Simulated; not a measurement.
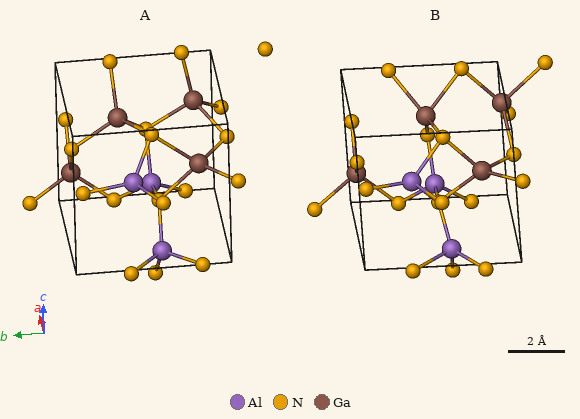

Two geometries of an amorphous cell of composition Al$_{3}$Ga$_{4}$N$_{7}$ (coarse preliminary run), drawn at one scale. One is the start of a relaxation, the other its converged end. A ball-and-stick model of the cell of the calculation, seen from a free direction.

All numbers below come from an electronic-structure code, DFT PBE, scalar-relativistic, plane waves, PAW. Settings: plane-wave cutoff 420 eV; k-point mesh 3 × 2 × 3; occupations gaussian; smearing width 0.1 eV; mesh shifted by (0, 0.5, 0); no spin polarisation; cell and atoms relaxed; force threshold 0.04 eV/Å; at most 70 steps.

### Which of the two is the end point?

Structure A is the relaxed one. Case: the last frame of the dynamics. A Ga atom moves most relative to the cell: 0.88 Å roughly along [−1 3 0]. Largest moves by element: Ga 0.88 Å, N 0.46 Å, Al 0.39 Å. Cell: a 5.424 → 5.558 Å (+2.5 %), b 5.677 → 5.625 Å (−0.9 %), c 5.504 → 5.598 Å (+1.7 %), α 86.2° → 91.2°, β 92.1° → 88.2°, γ 90.5° → 88.6°. Volume +3.5 %. Among the contacts that change: Ga–N 2.147 → 3.330 Å, Ga–N 2.172 → 3.280 Å, Ga–N 2.999 → 2.028 Å, Ga–N 2.115 → 1.904 Å. New near contacts form, among them: Ga–N (2.99 → 2.02 Å), Ga–N (3.00 → 2.03 Å). Near contacts open, among them: Ga–N (2.15 → 3.33 Å), Ga–N (2.17 → 3.28 Å). Bond angles that change, for instance: Al–N–Ga 83.8° → 113.3°, Al–N–Ga 153.5° → 125.4°, Ga–N–Ga 88.8° → 116.8°. After 12 accepted moves (15 points after the start) the energy has fallen by 173 meV per atom. Largest force component: 2.1 eV/Å at the start, 0.037 eV/Å at the end. Pressure: 5.89 GPa at the start and 0.05 GPa at the end. The line search rejected the trial step at point 10 of the run, counted from 0. The SCF was repeated twice at an unchanged geometry on a basis and grid sized afresh for the cell, which shifted the energy by 2.9 meV per atom at most.

Limits of the set-up: the periodic images lie only 5.4 Å apart, so the values are limited by the cell's size.

The PBE cell relaxation behind this (14 atoms in its input) took 3.4 min of wall time on 2 threads of Intel Xeon at 2.5 GHz (Skylake/Cascade Lake), with a peak memory of 0.5 GiB. Launch command: `dft run input.yaml --threads 2 --pin off --max-ram 5120MiB --backend cpu --events-out ev --progress --plain --runs-dir out`. The host was shared with other jobs. The program was a development build.
